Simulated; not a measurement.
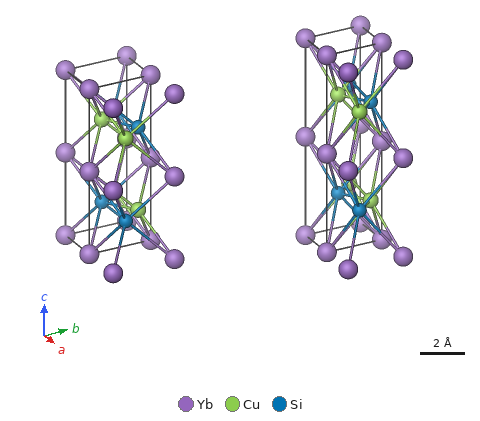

Two geometries of solid YbCuSi (a generated structure, set up in P6_3/mmc) (coarse preliminary run), drawn at one scale. One is the start of a relaxation, the other its converged end. The picture is a ball-and-stick view of the cell of the calculation, repeated 2 × 1 × 1 with one cell outlined, seen slightly off an axis.

All numbers below come from an electronic-structure code, DFT r2SCAN, scalar-relativistic, plane waves, PAW. Set-up: plane-wave cutoff 500 eV; k-point mesh 6 × 6 × 2; occupations gaussian; smearing width 0.1 eV; no spin polarisation; cell and atoms relaxed; force threshold 0.05 eV/Å; at most 80 steps.

Question: Which one is relaxed?

Answer: The left one is the relaxed one. Over 5 accepted moves (6 points after the start) the energy falls by 2.033 eV per cell of the calculation. All forces vanish by symmetry, so only the cell relaxes. The pressure goes from 13.27 to 0.06 GPa. At 1 point the geometry stayed and the basis and grid were re-selected for the new cell (energy shift of 5.5 meV per cell of the calculation at most each time). No atom moves by more than 0.005 Å relative to the cell. Cell: a = b 3.635 → 4.054 Å (+11.5 %), c 9.322 → 7.820 Å (−16.1 %). Volume +4.4 %. Among the contacts that change: Cu–Si 2.099 → 2.341 Å, Si–Yb 3.136 → 3.050 Å, Cu–Yb 3.136 → 3.050 Å. The space group stays P6_3/mmc (No. 194).

Limits of the set-up: 4f states are treated without a Hubbard U.

Run time: the r2SCAN cell relaxation behind this (6 atoms in its input) needed 32 s of wall time on 8 threads of Intel Xeon Platinum 8259CL (Skylake/Cascade Lake), with a peak memory of 0.99 GiB. The command was `dft run input.yaml --threads 8 --pin off --max-ram 14336MiB --backend cpu --events-out ev --progress --plain --runs-dir out`. The host was shared with other jobs. The program was a development build.
